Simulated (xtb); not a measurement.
# Run report: ZnBH$_{2}$O$_{3}$F, geometry relaxation (part 1 of 3)

- system: ZnBH$_{2}$O$_{3}$F, SMILES OB(O)[O][Zn][F]
- method: GFN2-xTB (xtb 6.7.1)

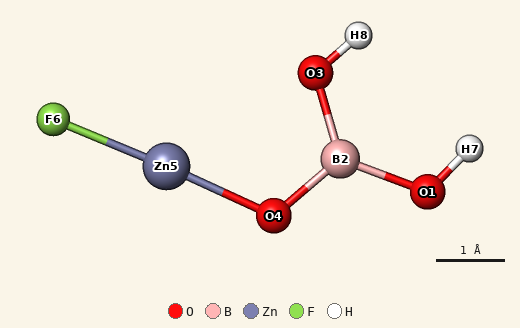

Fig. 1: The structure as given in the input (ball-and-stick view, seen at a tilt; atoms are numbered from 1 in the order of the input). Sticks mark near contacts.

The input (mol.coord)
```
$coord
     -0.389132403583     -3.857838088901      0.046884105152  o
     -0.174119365123     -1.242211468023      0.016667384419  b
      1.918960187774      0.068294702144     -0.533318506892  o
     -2.182917132861      0.135814616577      0.508015074083  o
     -1.688564778659      3.410974552211      0.325637605796  zn
     -1.293045100775      6.829451317136      0.252713074646  f
      1.076803740334     -4.668152651141     -0.284252603666  h
      3.253617057813     -0.807083130566     -0.646286334622  h
$end
```

Machine: 1 thread of Intel Xeon @ 2.70GHz, 189 GiB of memory available, shared host.

Launch command:
```bash
xtb mol.coord --gfn 2 --ohess loose > out.txt
```

What the program printed
```
* xtb version 6.7.1
   ID    Z sym.   atoms
    1    8 o      1, 3, 4
    2    5 b      2
    3   30 zn     5
    4    9 f      6
    5    1 h      7, 8

           -------------------------------------------------
          |                Calculation Setup                |
           -------------------------------------------------

          program call               : xtb mol.coord --gfn 2 --ohess loose
          coordinate file            : mol.coord
          omp threads                :                     1

molecular fragmentation (1/2 indicates fragments):
11111211
# atoms in fragment 1/2:     7     1
 fragment masses (1/2) :      126.20       19.00
CMA distance (Bohr)    :   5.688
constraining FC (au)   :  0.0500

           -------------------------------------------------
          |                 G F N 2 - x T B                 |
           -------------------------------------------------

      * Hamiltonian:
        H0-scaling (s, p, d)           1.850000    2.230000    2.230000
        zeta-weighting                 0.500000
      * Dispersion:
        s8                             2.700000
        a1                             0.520000
        a2                             5.000000
        s9                             5.000000
      * Repulsion:
        kExp                           1.500000    1.000000
        rExp                           1.000000
      * Coulomb:
        alpha                          2.000000
        third order                    shell-resolved
        anisotropic                    true
        a3                             3.000000
        a5                             4.000000
        cn-shift                       1.200000
        cn-exp                         4.000000
        max-rad                        5.000000

          ...................................................
          :                      SETUP                      :
          :.................................................:
          :  # basis functions                  26          :
          :  # atomic orbitals                  26          :
          :  # shells                           14          :
          :  # electrons                        32          :
          :  max. iterations                   250          :
          :  Hamiltonian                  GFN2-xTB          :
          :  restarted?                      false          :
          :  GBSA solvation                  false          :
          :  PC potential                    false          :
          :  electronic temp.          300.0000000     K    :
          :  accuracy                    1.0000000          :
          :  -> integral cutoff          0.2500000E+02      :
          :  -> integral neglect         0.1000000E-07      :
          :  -> SCF convergence          0.1000000E-05 Eh   :
          :  -> wf. convergence          0.1000000E-03 e    :
          :  Broyden damping             0.4000000          :
          :  net charge                          0          :
          :  unpaired electrons                  0          :
          ...................................................

 iter      E             dE          RMSdq      gap      omega  full diag
   1    -19.7769794 -0.197770E+02  0.132E+01    3.47       0.0  T
   2    -19.9557383 -0.178759E+00  0.645E+00    4.46       1.0  T
   3    -19.9339367  0.218015E-01  0.276E+00    3.39       1.0  T
   4    -19.9576125 -0.236757E-01  0.178E+00    4.67       1.0  T
   5    -19.9880487 -0.304362E-01  0.549E-01    4.01       1.0  T
   6    -19.9883708 -0.322087E-03  0.247E-01    4.11       1.0  T
   7    -19.9887406 -0.369762E-03  0.800E-02    4.06       1.0  T
   8    -19.9887546 -0.140356E-04  0.209E-02    4.06       1.7  T
   9    -19.9887563 -0.165602E-05  0.121E-02    4.06       2.9  T
  10    -19.9887565 -0.214658E-06  0.269E-03    4.06      13.1  T
  11    -19.9887565 -0.329911E-08  0.845E-04    4.06      41.9  T
  12    -19.9887565 -0.464879E-08  0.320E-04    4.06     110.5  T

   *** convergence criteria satisfied after 12 iterations ***

         #    Occupation            Energy/Eh            Energy/eV
      -------------------------------------------------------------
         1        2.0000           -0.7930742             -21.5806
       ...           ...                  ...                  ...
        10        2.0000           -0.5105785             -13.8935
        11        2.0000           -0.5084722             -13.8362
        12        2.0000           -0.4974351             -13.5359
        13        2.0000           -0.4879852             -13.2788
        14        2.0000           -0.4825387             -13.1305
        15        2.0000           -0.4799986             -13.0614
        16        2.0000           -0.4753725             -12.9355 (HOMO)
        17                         -0.3262512              -8.8777 (LUMO)
        18                         -0.1555460              -4.2326
        19                         -0.1053450              -2.8666
        20                         -0.0667594              -1.8166
        21                          0.1309322               3.5628
       ...                                ...                  ...
        26                          0.7203631              19.6021
      -------------------------------------------------------------
                  HL-Gap            0.1491212 Eh            4.0578 eV
             Fermi-level           -0.4008119 Eh          -10.9066 eV

 SCC (total)                   0 d,  0 h,  0 min,  0.006 sec
 SCC setup                      ...        0 min,  0.000 sec (  1.560%)
 Dispersion                     ...        0 min,  0.000 sec (  0.730%)
 classical contributions        ...        0 min,  0.000 sec (  0.296%)
 integral evaluation            ...        0 min,  0.001 sec ( 15.256%)
 iterations                     ...        0 min,  0.003 sec ( 53.590%)
 molecular gradient             ...        0 min,  0.001 sec ( 25.480%)
 printout                       ...        0 min,  0.000 sec (  2.901%)

         :::::::::::::::::::::::::::::::::::::::::::::::::::::
         ::                     SUMMARY                     ::
         :::::::::::::::::::::::::::::::::::::::::::::::::::::
         :: total energy             -19.863461859682 Eh    ::
         :: gradient norm              0.239576143503 Eh/a0 ::
         :: HOMO-LUMO gap              4.057795287458 eV    ::
         ::.................................................::
         :: SCC energy               -19.988758303309 Eh    ::
         :: -> isotropic ES            0.186659093344 Eh    ::
         :: -> anisotropic ES          0.002168467941 Eh    ::
         :: -> anisotropic XC         -0.005684650032 Eh    ::
         :: -> dispersion             -0.003692221753 Eh    ::
         :: repulsion energy           0.125296443626 Eh    ::
         :: add. restraining           0.000000000000 Eh    ::
         :: total charge               0.000000000000 e     ::
         :::::::::::::::::::::::::::::::::::::::::::::::::::::

      -----------------------------------------------------------
     |                   =====================                   |
     |                        A N C O P T                        |
     |                   =====================                   |
     |               Approximate Normal Coordinate               |
     |                Rational Function Optimizer                |
      -----------------------------------------------------------
      -----------------------------------------------------------
     |                   =====================                   |
     |                        A N C O P T                        |
     |                   =====================                   |
     |               Approximate Normal Coordinate               |
     |                Rational Function Optimizer                |
      -----------------------------------------------------------

          ...................................................
          :                      SETUP                      :
          :.................................................:
          :   optimization level             loose          :
          :   max. optcycles                   200          :
          :   ANC micro-cycles                  20          :
          :   degrees of freedom                18          :
          :.................................................:
          :   RF solver                   davidson          :
          :   write xtbopt.log                true          :
          :   linear?                        false          :
          :   energy convergence         0.5000000E-04 Eh   :
          :   grad. convergence          0.4000000E-02 Eh/α :
          :   maxmium RF displ.          1.0000000          :
          :   Hlow (freq-cutoff)         0.1000000E-01      :
          :   Hmax (freq-cutoff)         5.0000000          :
          :   S6 in model hess.         20.0000000          :
          ...................................................

generating ANC from exact Hessian ...
Using Lindh-Hessian (1995)
 Shifting diagonal of input Hessian by    9.2568876989692385E-003
 Lowest  eigenvalues of input Hessian
    0.000000    0.000000    0.000000    0.000000    0.000000    0.000000
    0.010000    0.016977    0.030682    0.068881    0.079139    0.093673
    0.107653    0.136476    0.210710    0.308559    0.427664    0.531222
 Highest eigenvalues
    0.884101    1.264311    1.549731    1.686476    2.069560    2.133374

........................................................................
.............................. CYCLE    1 ..............................
........................................................................

 iter      E             dE          RMSdq      gap      omega  full diag
   1    -19.9887565 -0.199888E+02  0.701E-05    4.06       0.0  T
   2    -19.9887565 -0.427747E-11  0.337E-05    4.06    1048.2  T
   3    -19.9887565 -0.412115E-12  0.218E-05    4.06    1623.6  T
     SCC iter.                  ...        0 min,  0.001 sec
     gradient                   ...        0 min,  0.001 sec
 * total energy  :   -19.8634619 Eh     change       -0.1266152E-09 Eh
   gradient norm :     0.2395751 Eh/α   predicted     0.0000000E+00 (-100.00%)
   displ. norm   :     0.2066677 α      lambda       -0.3919712E-01
   maximum displ.:     0.1391370 α      in ANC's #11, #16, #18, ...

........................................................................
.............................. CYCLE    2 ..............................
........................................................................

 iter      E             dE          RMSdq      gap      omega  full diag
   1    -19.9699512 -0.199700E+02  0.643E-01    4.23       0.0  T
   2    -19.9700215 -0.702237E-04  0.395E-01    4.19       1.0  T
   3    -19.9697812  0.240232E-03  0.133E-01    4.27       1.0  T
   4    -19.9700470 -0.265742E-03  0.398E-02    4.20       1.0  T
   5    -19.9700592 -0.122567E-04  0.125E-02    4.21       2.8  T
   6    -19.9700594 -0.168322E-06  0.775E-03    4.21       4.6  T
   7    -19.9700594 -0.632484E-07  0.163E-03    4.21      21.7  T
   8    -19.9700595 -0.203263E-08  0.460E-04    4.21      76.8  T
   9    -19.9700595 -0.229086E-09  0.137E-04    4.21     258.9  T
     SCC iter.                  ...        0 min,  0.002 sec
     gradient                   ...        0 min,  0.002 sec
 * total energy  :   -19.8848462 Eh     change       -0.2138432E-01 Eh
   gradient norm :     0.0482364 Eh/α   predicted    -0.2043565E-01 (  -4.44%)
   displ. norm   :     0.1981253 α      lambda       -0.4641360E-02
   maximum displ.:     0.1254088 α      in ANC's #3, #6, #11, ...

........................................................................
.............................. CYCLE    3 ..............................
........................................................................

 iter      E             dE          RMSdq      gap      omega  full diag
   1    -19.9676691 -0.199677E+02  0.793E-01    4.40       0.0  T
   2    -19.9677218 -0.527261E-04  0.494E-01    4.36       1.0  T
   3    -19.9673013  0.420520E-03  0.171E-01    4.46       1.0  T
   4    -19.9677533 -0.452015E-03  0.368E-02    4.37       1.0  T
   5    -19.9677670 -0.136675E-04  0.915E-03    4.38       3.9  T
   6    -19.9677672 -0.223928E-06  0.326E-03    4.38      10.8  T
   7    -19.9677672 -0.482953E-08  0.899E-04    4.38      39.3  T
   8    -19.9677672 -0.231395E-09  0.309E-04    4.38     114.3  T
     SCC iter.                  ...        0 min,  0.002 sec
     gradient                   ...        0 min,  0.002 sec
 * total energy  :   -19.8885935 Eh     change       -0.3747295E-02 Eh
   gradient norm :     0.0274251 Eh/α   predicted    -0.2411771E-02 ( -35.64%)
   displ. norm   :     0.4214725 α      lambda       -0.5978054E-02
   maximum displ.:     0.2561587 α      in ANC's #3, #6, #2, ...

........................................................................
.............................. CYCLE    4 ..............................
........................................................................

 iter      E             dE          RMSdq      gap      omega  full diag
   1    -19.9660883 -0.199661E+02  0.166E+00    4.76       0.0  T
   2    -19.9663769 -0.288554E-03  0.103E+00    4.63       1.0  T
   3    -19.9645457  0.183116E-02  0.372E-01    4.87       1.0  T
   4    -19.9665661 -0.202036E-02  0.745E-02    4.66       1.0  T
   5    -19.9666244 -0.583296E-04  0.231E-02    4.69       1.5  T
   6    -19.9666261 -0.173141E-05  0.781E-03    4.69       4.5  T
   7    -19.9666262 -0.118051E-07  0.238E-03    4.69      14.9  T
   8    -19.9666262 -0.122623E-07  0.120E-03    4.69      29.6  T
   9    -19.9666262 -0.113136E-08  0.187E-04    4.69     188.9  T
  10    -19.9666262 -0.871054E-10  0.773E-05    4.69     457.5  T
     SCC iter.                  ...        0 min,  0.002 sec
     gradient                   ...        0 min,  0.002 sec
 * total energy  :   -19.8924871 Eh     change       -0.3893593E-02 Eh
   gradient norm :     0.0347496 Eh/α   predicted    -0.3519981E-02 (  -9.60%)
   displ. norm   :     0.2543959 α      lambda       -0.1759028E-02
   maximum displ.:     0.1432178 α      in ANC's #3, #2, #6, ...
```

Timing: the xtb run behind this (8 atoms in its input) needed 0.27 s on one thread of Intel Xeon at 2.7 GHz. The machine was shared with other jobs.
